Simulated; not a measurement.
# AlRu3: one candidate structure, part 2 of 2

Where does AlRu3 go from the start given, Li3N type (P6/mmm, No. 191)?

DFT PBE, scalar-relativistic, plane waves, PAW. Earlier steps stand in the parts before.

### Step 4. Full relaxation

input.yaml reads:

```yaml
crystal:
  lattice:
    - [4.3257314839, 0.0, 0.0]
    - [-2.162865742, 3.746193355, 0.0]
    - [0.0, 0.0, 4.5264991838]
  atoms:
    - { symbol: Al, position: [0.0, 0.0, 0.0] }
    - { symbol: Ru, position: [0.0, 0.0, 0.5] }
    - { symbol: Ru, position: [0.3333333333, 0.6666666667, 0.0] }
    - { symbol: Ru, position: [0.6666666667, 0.3333333333, 0.0] }
basis:
  ecutwfc: 420
kpoints:
  mp_grid: { grid: [12, 12, 10] }
hamiltonian:
  xc: pbe
scf:
  occupations: { method: gaussian, width: 0.1 }
output:
  forces: true
  stress: true
  eigenvalues: true
  write_density: true
  write_potential: true
  elf: true
  volumetric_format: npy
relax:
  adjacent_minimum: "off"
  f_tol: 0.01
  max_steps: 80
  cell: { stress_tol: 0.05 }
```

Launch:

```bash
dft run input.yaml --threads 1 --pin off --max-ram 2560MiB --backend cpu --events-out ev --progress --plain --runs-dir out
```

Standard output, shortened:

```text
Warning: RAYON_NUM_THREADS=1 ignored (pool sized by the plan → 1); use --threads N
[...]
Pseudopotentials: kind: paw
Pseudopotential: Al, paw, valence charge 3, recommended cutoff 420 eV (normal), Al.paw
Pseudopotential: Ru, paw, valence charge 16, recommended cutoff 420 eV (normal), Ru.paw
Functional definition: PBE
[...]
Crystal: 4 atoms, lattice volume = 73.352 Å³
Basis set: ecut = 420 eV, 1461 PW (Γ), exchange–correlation on 60×60×64 points (8 copies of the dense FFT grid, shifted against one another)
Bands: 31, of which v1, the nominal top of the filled ones, is band 26 counted from 1 (25 counted from 0)
Symmetry: 24 space group operations
Space group: P6/mmm (ITA 191), of the structure as read, at distance tolerance 4.2e-5 Å
k-points: 114 of 1440
[...]
SCF iter   1: F=—  HF=-18168.742866 eV  |F-HF|=—  |Δ(HF+E_count)|=         —  Δρ=1.77e-2  dr2=3.84e-1  ethr=1.77e-3  ⟨swp⟩=5.5  Hψ=13784  notcnv=0
[...]
  atom   4  Ru    -0.00000000     0.00000000     0.00000000
[...]
--- Stress (GPa, compression-positive) ---
        0.012366       0.000000       0.000000
        0.000000       0.012366       0.000000
        0.000000       0.000000      -0.002103
  P = ⅓ Tr σ = 0.0075 GPa (0.075 kbar)
--- Band table (eV; the first three rows and the last of 114) ---
[...]
--- Relaxed structure (3 steps of the walk, 3 accepted, 1 SCFs on fresh bases) ---
  F+E_penalty+E_count = -18168.71663337 eV   max|allowed force component| = 3.238e-17 eV/Å   (the final SCF, on the basis selected at the relaxed cell)
  cell:  # Å, volume = 73.4672 Å³
    - [4.325865870511256, 2.88682877208779e-11, 0.0]
    - [-2.162932935280629, 3.746309737212399, 0.0]
    - [0.0, 0.0, 4.533323130086422]
  atoms:
    - { symbol: Al, position: [4.530500328095531e-37, 1.1379888262551287e-36, 0.0] }
    - { symbol: Ru, position: [-5.834207594716964e-36, 2.4767992101372464e-36, 0.4999999999999999] }
    - { symbol: Ru, position: [0.3333333333333333, 0.6666666666666667, 0.0] }
    - { symbol: Ru, position: [0.6666666666666667, 0.33333333333333326, 0.0] }
```

Run time: 70 s. Hardware: 1 thread of Arm Neoverse V1, shared host; peak memory 0.47 GiB.

The steps of the relaxation:

```
step  E - E(step 1) (eV/cell)  largest force component (eV/Å)  pressure (GPa)  volume (Å³)
   1                   0.0000                          0.0000            0.16        73.35
   2                  -0.0001                          0.0000            0.02        73.45
   3                  -0.0001                          0.0000            0.01        73.47
   4                  -0.0001                          0.0000            0.01        73.47
```

Step 1 is the start. Step 4 repeats the geometry before it on a plane-wave basis chosen anew for that cell, so its energy need not be comparable with the rows above.

|  | before | after | change |
| --- | --- | --- | --- |
| a (Å) | 4.326 | 4.326 | 0.0 % |
| b (Å) | 4.326 | 4.326 | 0.0 % |
| c (Å) | 4.526 | 4.533 | +0.2 % |
| volume (Å³/atom) | 18.34 | 18.37 | +0.2 % |
| shortest distance (Å) | 2.263 | 2.267 | +0.2 % |
| space group (0.01 Å) | P6/mmm | P6/mmm | same |

Forces and stress were held to the start's 24 operations: a distortion of lower symmetry was not tested.

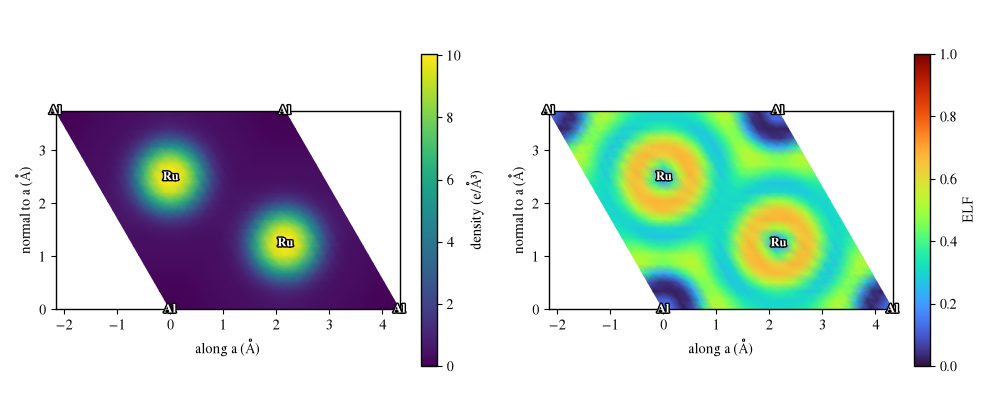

Density (left) and ELF (right) in a lattice plane of the grid's cell (edges 4.33 and 4.33 Å, at 0.000 of the third edge), which holds Al and Ru. Only atoms in the plane are labelled. Both are smooth fields of the valence electrons: close to the nuclei they are not physical.

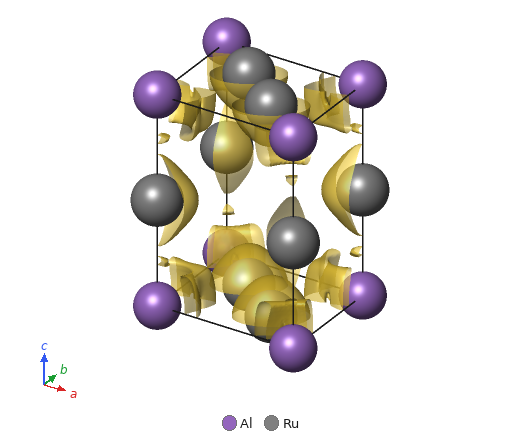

Surface of ELF = 0.48, drawn in one cell.

Outside the cores ELF peaks at 0.54 beside Al, off the lines to its neighbours, 1.0 Å from Al; 0.54 in the shell around Al, 1.0 Å from Al.

### Step 5. Results

This closing draws on all 2 parts. Changes of volume or cell count from the first structure of part 1.

Formation energies count from the elements, computed with the same settings in runs not shown here.

| quantity | value |
| --- | --- |
| cell | a = 4.326 Å, b = 4.326 Å, c = 4.533 Å, α = 90.00°, β = 90.00°, γ = 120.00° |
| space group | P6/mmm (No. 191) |
| volume | 18.37 Å³/atom |
| gap on the mesh | none (metal) |
| formation energy from the elements | +1.220 eV/atom |

The space group stayed P6/mmm, and from the first guess the volume went from 14.11 to 18.37 Å³/atom. The formation energy of +1.22 eV/atom is positive, so the elements lie lower than this structure; another structure of the compound can lie lower.
